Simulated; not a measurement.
## Molecular dynamics of CH₃BFO (part 2 of 2)

Continued. System: CH₃BFO, multiplicity 2, SMILES CO[B]F. Method: UKS PBE-D4/6-31G*. It belongs to a series of runs on one base structure; here: dynamics from the start.

Geometry of the input (Å):
```
C  -0.7043  0.3219  0.4374
O  0.0645  -0.5567  -0.3935
B  1.3725  -0.3114  -0.6331
F  2.0730  -1.1407  -1.4047
H  -1.1042  -0.2582  1.2853
H  -0.0945  1.1592  0.8178
H  -1.5457  0.7179  -0.1548
```

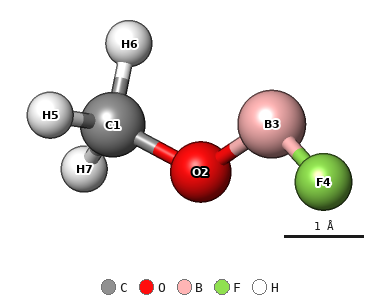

Figure 1. The geometry at step 140 of the log (ball-and-stick view, seen at a tilt; atoms are numbered from 1 in the order of the input).

### Log, continued
```
md step   116: t =    58.00 fs  T =   266.9 K  F+E_penalty+E_count = -6518.90292242 eV  E_kin = 0.172469 eV  conserved = -6518.73045295 eV  (31 SCF iters)
md step   117: t =    58.50 fs  T =   273.2 K  F+E_penalty+E_count = -6518.90700633 eV  E_kin = 0.176553 eV  conserved = -6518.73045342 eV  (31 SCF iters)
md step   118: t =    59.00 fs  T =   277.6 K  F+E_penalty+E_count = -6518.90989619 eV  E_kin = 0.179443 eV  conserved = -6518.73045297 eV  (31 SCF iters)
md step   119: t =    59.50 fs  T =   280.1 K  F+E_penalty+E_count = -6518.91147291 eV  E_kin = 0.181020 eV  conserved = -6518.73045295 eV  (32 SCF iters)
md step   120: t =    60.00 fs  T =   280.4 K  F+E_penalty+E_count = -6518.91166551 eV  E_kin = 0.181212 eV  conserved = -6518.73045340 eV  (32 SCF iters)
md step   121: t =    60.50 fs  T =   278.5 K  F+E_penalty+E_count = -6518.91045672 eV  E_kin = 0.180004 eV  conserved = -6518.73045297 eV  (32 SCF iters)
md step   122: t =    61.00 fs  T =   274.5 K  F+E_penalty+E_count = -6518.90788638 eV  E_kin = 0.177433 eV  conserved = -6518.73045303 eV  (30 SCF iters)
md step   123: t =    61.50 fs  T =   268.6 K  F+E_penalty+E_count = -6518.90405155 eV  E_kin = 0.173598 eV  conserved = -6518.73045339 eV  (32 SCF iters)
md step   124: t =    62.00 fs  T =   260.9 K  F+E_penalty+E_count = -6518.89910432 eV  E_kin = 0.168651 eV  conserved = -6518.73045297 eV  (32 SCF iters)
md step   125: t =    62.50 fs  T =   251.9 K  F+E_penalty+E_count = -6518.89324600 eV  E_kin = 0.162793 eV  conserved = -6518.73045302 eV  (32 SCF iters)
md step   126: t =    63.00 fs  T =   241.8 K  F+E_penalty+E_count = -6518.88671858 eV  E_kin = 0.156265 eV  conserved = -6518.73045356 eV  (32 SCF iters)
md step   127: t =    63.50 fs  T =   231.1 K  F+E_penalty+E_count = -6518.87979308 eV  E_kin = 0.149340 eV  conserved = -6518.73045326 eV  (32 SCF iters)
md step   128: t =    64.00 fs  T =   220.2 K  F+E_penalty+E_count = -6518.87275836 eV  E_kin = 0.142305 eV  conserved = -6518.73045329 eV  (32 SCF iters)
md step   129: t =    64.50 fs  T =   209.6 K  F+E_penalty+E_count = -6518.86590625 eV  E_kin = 0.135453 eV  conserved = -6518.73045350 eV  (32 SCF iters)
md step   130: t =    65.00 fs  T =   199.7 K  F+E_penalty+E_count = -6518.85951793 eV  E_kin = 0.129065 eV  conserved = -6518.73045336 eV  (32 SCF iters)
md step   131: t =    65.50 fs  T =   190.9 K  F+E_penalty+E_count = -6518.85385103 eV  E_kin = 0.123398 eV  conserved = -6518.73045340 eV  (32 SCF iters)
md step   132: t =    66.00 fs  T =   183.6 K  F+E_penalty+E_count = -6518.84912798 eV  E_kin = 0.118674 eV  conserved = -6518.73045363 eV  (32 SCF iters)
md step   133: t =    66.50 fs  T =   178.0 K  F+E_penalty+E_count = -6518.84552579 eV  E_kin = 0.115072 eV  conserved = -6518.73045361 eV  (32 SCF iters)
md step   134: t =    67.00 fs  T =   174.4 K  F+E_penalty+E_count = -6518.84317032 eV  E_kin = 0.112717 eV  conserved = -6518.73045368 eV  (32 SCF iters)
md step   135: t =    67.50 fs  T =   172.8 K  F+E_penalty+E_count = -6518.84213103 eV  E_kin = 0.111677 eV  conserved = -6518.73045361 eV  (32 SCF iters)
md step   136: t =    68.00 fs  T =   173.2 K  F+E_penalty+E_count = -6518.84241995 eV  E_kin = 0.111966 eV  conserved = -6518.73045371 eV  (32 SCF iters)
md step   137: t =    68.50 fs  T =   175.7 K  F+E_penalty+E_count = -6518.84399290 eV  E_kin = 0.113539 eV  conserved = -6518.73045369 eV  (32 SCF iters)
md step   138: t =    69.00 fs  T =   179.9 K  F+E_penalty+E_count = -6518.84675298 eV  E_kin = 0.116300 eV  conserved = -6518.73045346 eV  (32 SCF iters)
md step   139: t =    69.50 fs  T =   185.8 K  F+E_penalty+E_count = -6518.85055618 eV  E_kin = 0.120103 eV  conserved = -6518.73045350 eV  (32 SCF iters)
md step   140: t =    70.00 fs  T =   193.0 K  F+E_penalty+E_count = -6518.85521918 eV  E_kin = 0.124766 eV  conserved = -6518.73045330 eV  (31 SCF iters)
md step   141: t =    70.50 fs  T =   201.3 K  F+E_penalty+E_count = -6518.86052796 eV  E_kin = 0.130075 eV  conserved = -6518.73045304 eV  (30 SCF iters)
md step   142: t =    71.00 fs  T =   210.1 K  F+E_penalty+E_count = -6518.86624726 eV  E_kin = 0.135794 eV  conserved = -6518.73045336 eV  (31 SCF iters)
md step   143: t =    71.50 fs  T =   219.2 K  F+E_penalty+E_count = -6518.87213153 eV  E_kin = 0.141678 eV  conserved = -6518.73045331 eV  (31 SCF iters)
md step   144: t =    72.00 fs  T =   228.2 K  F+E_penalty+E_count = -6518.87793584 eV  E_kin = 0.147483 eV  conserved = -6518.73045302 eV  (32 SCF iters)
md step   145: t =    72.50 fs  T =   236.7 K  F+E_penalty+E_count = -6518.88342651 eV  E_kin = 0.152973 eV  conserved = -6518.73045331 eV  (32 SCF iters)
md step   146: t =    73.00 fs  T =   244.4 K  F+E_penalty+E_count = -6518.88839140 eV  E_kin = 0.157938 eV  conserved = -6518.73045325 eV  (32 SCF iters)
md step   147: t =    73.50 fs  T =   251.0 K  F+E_penalty+E_count = -6518.89264918 eV  E_kin = 0.162196 eV  conserved = -6518.73045299 eV  (32 SCF iters)
md step   148: t =    74.00 fs  T =   256.2 K  F+E_penalty+E_count = -6518.89605738 eV  E_kin = 0.165604 eV  conserved = -6518.73045329 eV  (32 SCF iters)
md step   149: t =    74.50 fs  T =   260.0 K  F+E_penalty+E_count = -6518.89851824 eV  E_kin = 0.168065 eV  conserved = -6518.73045324 eV  (32 SCF iters)
these checks for a lower state are left out or cut short: starts, cluster_reference, orbital_swaps, neighbouring_geometries, increment
703 factors; their error is unknown
mean field evaluation 1152: about -6518.8127 eV, gradient 4.6e-5 eV
mean field -6518.81272125 eV, -239.5619488960 hartree, gradient 1.0e-5 eV, S^2 0.752270; 0 other end points of the search recorded, 0 dependent functions left out
the calculation of the forces begins
reference -6518.81274141 eV, -239.5619496369 hartree; 16, 15 occupied and 50, 51 virtual orbitals, 703 factors
703 factors; their error is unknown
mean field -6518.81272125 eV, -239.5619488960 hartree, gradient 1.0e-5 eV, S^2 0.752270; 1 other end points of the search recorded, 0 dependent functions left out
the calculation of the forces begins
reference -6518.81274141 eV, -239.5619496369 hartree; 16, 15 occupied and 50, 51 virtual orbitals, 703 factors
md step   150: t =    75.00 fs  T =   262.3 K  F+E_penalty+E_count = -6518.89998292 eV  E_kin = 0.169530 eV  conserved = -6518.73045304 eV  (30 SCF iters)
```

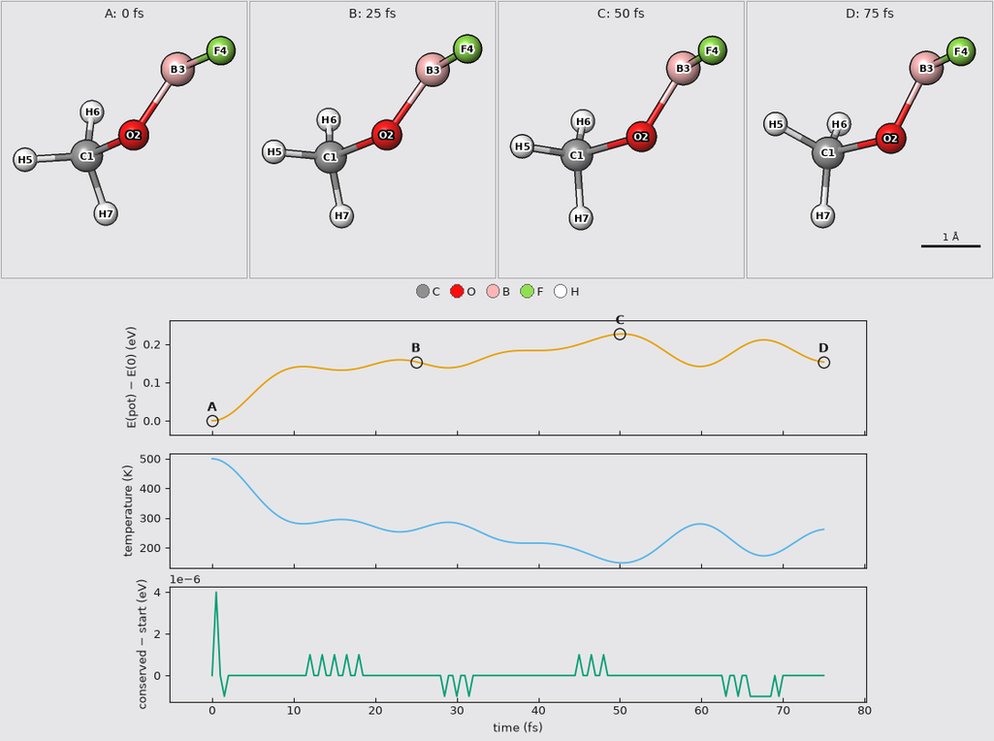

Figure 2. Frames of the molecular dynamics (ball-and-stick, seen at a tilt) above the curves, on which the letters mark them. The trajectory kept here has 151 frames over 75 fs. The temperature starts at 500 K, ranges from 149 to 500 K and averages 209 K over the second half. The potential energy ends 0.154 eV above its first value. The conserved quantity stays within 5e-06 eV. After an unweighted best fit of the last frame on the first, the root-mean-square displacement is 0.24 Å, and O2 has moved furthest (0.41 Å).

```
Total energy: -6518.90000308 eV, -239.5651564441 hartree
Atom 0 at    -0.716566     0.317420     0.402412 Å, force     0.737740     0.096957    -0.106938 eV/Å
Atom 1 at     0.081768    -0.246311    -0.644670 Å, force    -0.488848     0.015160     0.153311 eV/Å
Atom 2 at     1.423299    -0.333312    -0.541785 Å, force    -0.231634    -0.143039     0.065265 eV/Å
Atom 3 at     1.996768    -1.270125    -1.279581 Å, force     0.658623    -0.130923    -0.330905 eV/Å
Atom 4 at    -0.771039    -0.396170     1.224705 Å, force    -0.607843    -0.476287     0.127585 eV/Å
Atom 5 at    -0.217780     1.172838     0.845500 Å, force     0.231758     0.793395     0.055853 eV/Å
Atom 6 at    -1.678533     0.620631    -0.014542 Å, force    -0.299796    -0.155262     0.035829 eV/Å
Dipole moment:    -0.281853     0.198121     0.289604 e Å
```

### Trajectory as extended XYZ (Å, eV, eV/Å), 14 of the 151 frames kept, from step=0 to step=150
```
7
Properties=species:S:1:pos:R:3:forces:R:3 step=0 time_fs=0.0 energy=-6519.05360 temperature=500.0
C    -0.7043    0.3219    0.4374   -0.0129   0.0037   0.0032
O     0.0645   -0.5567   -0.3935   -0.0041   0.0073   0.0083
B     1.3725   -0.3114   -0.6331    0.0019  -0.0111  -0.0041
F     2.0730   -1.1407   -1.4047    0.0052   0.0039  -0.0021
H    -1.1042   -0.2582    1.2853    0.0035   0.0019  -0.0066
H    -0.0945    1.1592    0.8178    0.0006  -0.0015  -0.0013
H    -1.5457    0.7179   -0.1548    0.0057  -0.0043   0.0026
7
Properties=species:S:1:pos:R:3:forces:R:3 step=12 time_fs=6.0 energy=-6518.96260 temperature=359.2
C    -0.7106    0.3138    0.4219   -0.5284   0.7219   0.5566
O     0.0872   -0.5352   -0.4230   -0.6689   0.3092   0.3258
B     1.3923   -0.3019   -0.6618    0.1805   0.0244   0.0057
F     2.0804   -1.1768   -1.3942    0.0503   0.0471  -0.0307
H    -1.0659   -0.2819    1.3142    0.0503   0.2487  -0.8591
H    -0.1379    1.1824    0.8656   -0.1436  -0.5847  -0.5737
H    -1.6047    0.7521   -0.1548    1.0597  -0.7665   0.5755
7
Properties=species:S:1:pos:R:3:forces:R:3 step=23 time_fs=11.5 energy=-6518.91204 temperature=281.0
C    -0.7277    0.3222    0.4203   -0.0740   0.4302   0.5555
O     0.0965   -0.5098   -0.4442   -0.6113   0.6010   0.4556
B     1.4140   -0.2928   -0.6877   -0.2389  -0.0540   0.1242
F     2.0879   -1.2092   -1.3850    0.0178   0.1275  -0.0123
H    -1.0300   -0.2967    1.3169   -0.1648   0.2292  -0.9600
H    -0.1812    1.1880    0.8935    0.0288  -0.4551  -0.6906
H    -1.6296    0.7621   -0.1390    1.0424  -0.8790   0.5277
7
Properties=species:S:1:pos:R:3:forces:R:3 step=35 time_fs=17.5 energy=-6518.91835 temperature=290.7
C    -0.7467    0.3412    0.4323    0.8556  -0.5253  -0.0646
O     0.0950   -0.4699   -0.4583   -0.1164   0.6239   0.3332
B     1.4299   -0.2848   -0.7121   -0.6835  -0.2043   0.2251
F     2.0961   -1.2419   -1.3750   -0.2001   0.3361   0.1094
H    -0.9968   -0.3064    1.2903   -0.4998  -0.1255  -0.3147
H    -0.2264    1.1813    0.9025    0.5236   0.3518  -0.2954
H    -1.6251    0.7455   -0.1057    0.1207  -0.4567   0.0071
7
Properties=species:S:1:pos:R:3:forces:R:3 step=46 time_fs=23.0 energy=-6518.89425 temperature=253.4
C    -0.7442    0.3474    0.4423    1.1447  -0.7334  -0.5420
O     0.0909   -0.4221   -0.4651    0.2315   0.1609  -0.0182
B     1.4269   -0.2829   -0.7285   -0.4406  -0.2397   0.2129
F     2.1004   -1.2667   -1.3642   -0.5089   0.5523   0.2379
H    -0.9809   -0.3191    1.2560   -0.6118  -0.5592   0.4574
H    -0.2525    1.1847    0.9014    0.8418   0.8714   0.0984
H    -1.6162    0.7159   -0.0744   -0.6568  -0.0524  -0.4464
7
Properties=species:S:1:pos:R:3:forces:R:3 step=58 time_fs=29.0 energy=-6518.91525 temperature=285.9
C    -0.7137    0.3375    0.4406   -0.0632   0.3217  -0.0099
O     0.0911   -0.3677   -0.4736    0.3841  -0.6899  -0.6136
B     1.4121   -0.2875   -0.7398    0.3765  -0.0104   0.1899
F     2.0961   -1.2842   -1.3484   -0.6941   0.5366   0.2091
H    -0.9825   -0.3500    1.2322   -0.2814  -0.4193   0.5288
H    -0.2548    1.2139    0.9020    0.5707   0.2975  -0.0012
H    -1.6250    0.6807   -0.0534   -0.2926  -0.0361  -0.3032
7
Properties=species:S:1:pos:R:3:forces:R:3 step=69 time_fs=34.5 energy=-6518.88140 temperature=233.5
C    -0.6865    0.3345    0.4389   -1.2613   0.7392   0.7427
O     0.0978   -0.3299   -0.4922    0.0952  -1.0366  -0.7652
B     1.4079   -0.2917   -0.7444    0.8791   0.4067   0.3214
F     2.0817   -1.2922   -1.3308   -0.4870   0.1703  -0.0512
H    -0.9923   -0.3900    1.2252    0.2694   0.2419   0.0175
H    -0.2395    1.2499    0.9024    0.1633  -0.4954  -0.2306
H    -1.6419    0.6475   -0.0434    0.3414  -0.0261  -0.0346
7
Properties=species:S:1:pos:R:3:forces:R:3 step=81 time_fs=40.5 energy=-6518.86980 temperature=215.6
C    -0.6874    0.3481    0.4541   -0.6616  -0.1288   0.1462
O     0.1062   -0.3083   -0.5264   -0.4580  -0.4554   0.0099
B     1.4276   -0.2838   -0.7389    0.3547   0.6548   0.6088
F     2.0580   -1.2982   -1.3128    0.0217  -0.2495  -0.3780
H    -0.9944   -0.4258    1.2188    0.6000   0.7256  -0.1855
H    -0.2174    1.2738    0.8959   -0.1746  -0.7981  -0.2054
H    -1.6506    0.6113   -0.0342    0.3177   0.2514   0.0041
7
Properties=species:S:1:pos:R:3:forces:R:3 step=92 time_fs=46.0 energy=-6518.84736 temperature=180.9
C    -0.7045    0.3586    0.4718    0.5599  -0.7435  -0.7596
O     0.1067   -0.2976   -0.5583   -0.2517   0.1577   0.6515
B     1.4553   -0.2603   -0.7179   -0.5398   0.0087   0.4594
F     2.0361   -1.3065   -1.3016    0.2181   0.0738  -0.2725
H    -0.9791   -0.4381    1.2084    0.5447   0.6285   0.0806
H    -0.2019    1.2725    0.8840   -0.3483  -0.6579  -0.0271
H    -1.6500    0.5856   -0.0260   -0.1830   0.5327  -0.1323
7
Properties=species:S:1:pos:R:3:forces:R:3 step=104 time_fs=52.0 energy=-6518.83170 temperature=156.7
C    -0.7093    0.3515    0.4704    0.8391  -0.4879  -1.2899
O     0.1027   -0.2831   -0.5802    0.2061   0.3453   0.7869
B     1.4699   -0.2363   -0.6823   -0.8999  -1.0341  -0.1017
F     2.0155   -1.3134   -1.2937    0.1637   0.8096   0.1161
H    -0.9449   -0.4321    1.2005    0.3141   0.1161   0.4655
H    -0.1961    1.2499    0.8702   -0.3057  -0.2978   0.1325
H    -1.6546    0.5746   -0.0211   -0.3174   0.5487  -0.1092
7
Properties=species:S:1:pos:R:3:forces:R:3 step=115 time_fs=57.5 energy=-6518.89780 temperature=258.9
C    -0.6949    0.3329    0.4390   -0.1034   0.0419  -0.5900
O     0.1020   -0.2642   -0.5863    0.1998  -0.0478   0.2179
B     1.4598   -0.2405   -0.6513   -0.4407  -1.0847  -0.2847
F     1.9995   -1.3080   -1.2851    0.2204   0.8056   0.1479
H    -0.9036   -0.4218    1.2059    0.1532  -0.0756   0.3213
H    -0.1997    1.2199    0.8611   -0.1205   0.0759   0.1438
H    -1.6672    0.5807   -0.0196    0.0911   0.2847   0.0438
7
Properties=species:S:1:pos:R:3:forces:R:3 step=127 time_fs=63.5 energy=-6518.87979 temperature=231.1
C    -0.6829    0.3141    0.3927   -1.0545   0.5775   1.3292
O     0.1045   -0.2454   -0.5901   -0.2677  -0.7148  -0.8895
B     1.4369   -0.2752   -0.6243    0.3885  -0.0656   0.2059
F     1.9865   -1.2896   -1.2742    0.5885  -0.1410  -0.3931
H    -0.8536   -0.4121    1.2207   -0.0294   0.0398  -0.2693
H    -0.2077    1.1896    0.8554    0.0252   0.3445   0.0102
H    -1.6780    0.5963   -0.0172    0.3493  -0.0404   0.0065
7
Properties=species:S:1:pos:R:3:forces:R:3 step=138 time_fs=69.0 energy=-6518.84675 temperature=179.9
C    -0.6948    0.3099    0.3792   -0.3882   0.4694   1.5615
O     0.1016   -0.2403   -0.6082   -0.8869  -0.6155  -0.9148
B     1.4246   -0.3103   -0.5940    0.4740   0.6351   0.7303
F     1.9839   -1.2743   -1.2702    0.9600  -0.8475  -0.8765
H    -0.8088   -0.4027    1.2277   -0.3279  -0.0764  -0.3815
H    -0.2145    1.1722    0.8509    0.1190   0.5861  -0.0290
H    -1.6788    0.6102   -0.0148    0.0501  -0.1512  -0.0899
7
Properties=species:S:1:pos:R:3:forces:R:3 step=150 time_fs=75.0 energy=-6518.89998 temperature=262.3
C    -0.7166    0.3174    0.4024    0.7377   0.0970  -0.1069
O     0.0818   -0.2463   -0.6447   -0.4888   0.0152   0.1533
B     1.4233   -0.3333   -0.5418   -0.2316  -0.1430   0.0653
F     1.9968   -1.2701   -1.2796    0.6586  -0.1309  -0.3309
H    -0.7710   -0.3962    1.2247   -0.6078  -0.4763   0.1276
H    -0.2178    1.1728    0.8455    0.2318   0.7934   0.0559
H    -1.6785    0.6206   -0.0145   -0.2998  -0.1553   0.0358
```

### Summary

```tsv
quantity	value
outcome	finished
mean temperature over the second half	209 K
trajectory	150 steps, 75 fs
ensemble	nve_milne
temperature in the input	500.0 K
time step	0.5 fs
potential energy (last step)	−6518.9000 eV
mean-field energy (last step)	−6518.8127 eV
⟨S²⟩ (last step)	0.752
largest force (length of the vector) (last step)	0.828 eV/Å
wall time	4.7 min
peak memory	0.1 GiB
```

So short a trajectory is not equilibrated.

Hardware used: one thread of Arm Neoverse V2. The host was shared, and the program was a development build.
